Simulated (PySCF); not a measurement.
**H$_{6}$OPSi$_{2}$ (doublet): density, localisation and related maps**

The calculation's input:

```
{"job": {"kind": "epr"}, "charge": 0, "multiplicity": 2}
P      0.387516     0.578517    -0.847047
O      1.601114     0.196153    -1.702643
Si    -1.272801    -0.966180    -0.995068
Si     0.965546     0.935209     1.321296
H     -0.795739    -2.302909    -0.531089
H     -1.686741    -1.035299    -2.424322
H     -2.401721    -0.496926    -0.137135
H     -0.281555     1.273666     2.070601
H      1.923497     2.075616     1.343889
H      1.602488    -0.283399     1.902960
```

Launched as:

```sh
OMP_NUM_THREADS=1 python cluster_run.py task.json out
```

Geometry: PBE0-D3(BJ)/def2-SVP.

These are results of PySCF, UKS B3LYP, IGLO-III on O P Si, pcH-1 on H, non-relativistic, mean-field spin-orbit, GIAO, not measurements.

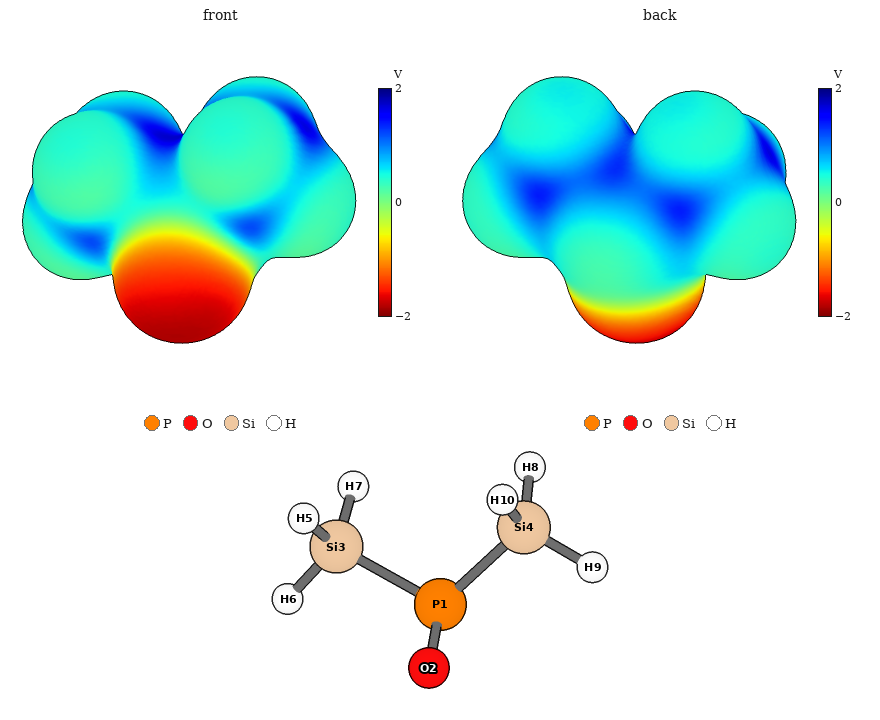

Figure 1. The electrostatic potential painted on the density surface at 0.002 e/bohr³, seen from the front and from behind; red is negative and blue positive. The bare structure is drawn below in the same view.

Which sites attract a positive test charge, and which a negative one?

Answer. A positive charge is drawn to the negative regions and a negative charge to the positive ones. The most negative region (about −1.8 V, or −42 kcal/mol for a unit charge) lies over O2, the most positive (about +1.7 V, or +39 kcal/mol for a unit charge) over Si3 and Si4. O2 is a likely acceptor of a hydrogen bond.

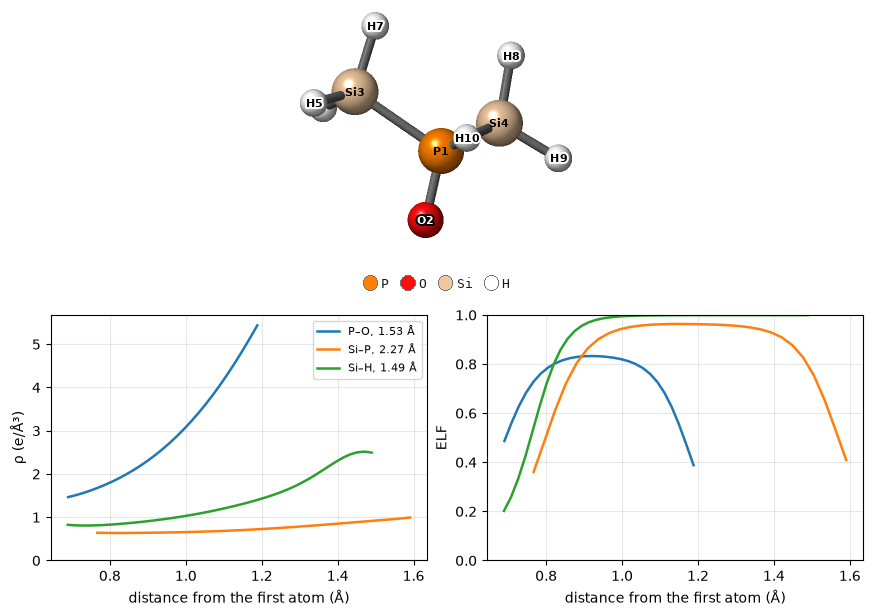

Figure 2. Total electron density and electron localisation function along straight lines between neighbouring atoms. The curves leave out the atomic cores. The structure is drawn too.

What can be read from the curves?

Answer. P–O (1.53 Å): ρ is about 1.7 e/Å³ halfway; the ELF peaks at about 0.85 between the atoms, as expected for a short, strongly polar bond.
Si–P (2.27 Å): the density is about 0.7 e/Å³ at the midpoint; the ELF peaks at about 0.95 between the atoms: a covalent bond.
Si–H (1.49 Å): the density is about 0.81 e/Å³ at the midpoint; the ELF climbs to about 1 towards the hydrogen, as it does in any bond to H.

Time and hardware: the PySCF run behind this (10 atoms in its input) took 31 s of wall time on one thread of AMD EPYC 7R43, with a peak memory of 0.76 GiB. The host was shared with other jobs, which can slow a run.
